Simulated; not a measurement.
# GeBr₂: infrared lines

GeBr₂ (space group P3̄m1, No. 164); a = 3.921 Å and c = 6.112 Å. Zone-centre modes computed with LDA by linear response (a plane-wave cutoff of 420 eV and 9 × 9 × 6 k-points), at the computed lattice constants. Each line is drawn with a width of 4 cm⁻¹, chosen for the plot; the lines are those of transverse modes, and the longitudinal ones of polar modes lie higher.

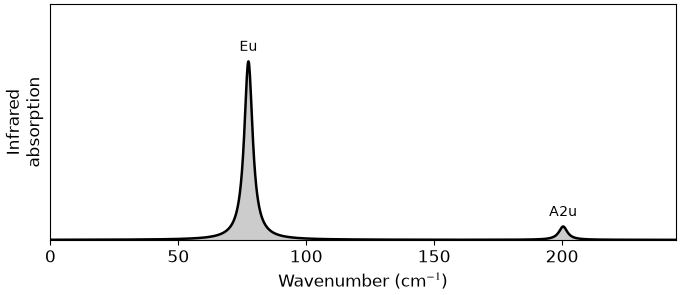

The primitive cell has three atoms, so there are 6 optical modes at the zone centre; they fall on four frequencies. The strongest infrared line is the Eu one at 77.4 cm⁻¹.

| frequency (cm⁻¹) | modes | symmetry | infrared (strongest = 100) |
| --- | --- | --- | --- |
| 77.4 | 2 | Eu | 100 |
| 111.4 | 2 | Eg | 0 |
| 138.1 | 1 | A1g | 0 |
| 200.4 | 1 | A2u | 7.5 |

The structure was drawn up for calculations; no measured crystal of this kind stands behind it.

The run (DFPT phonons, LDA, GeBr2, 3 atoms, k-mesh 9×9×6, cutoff 420 eV) took 2.3 min on 2 threads of Arm Neoverse V2, shared host.
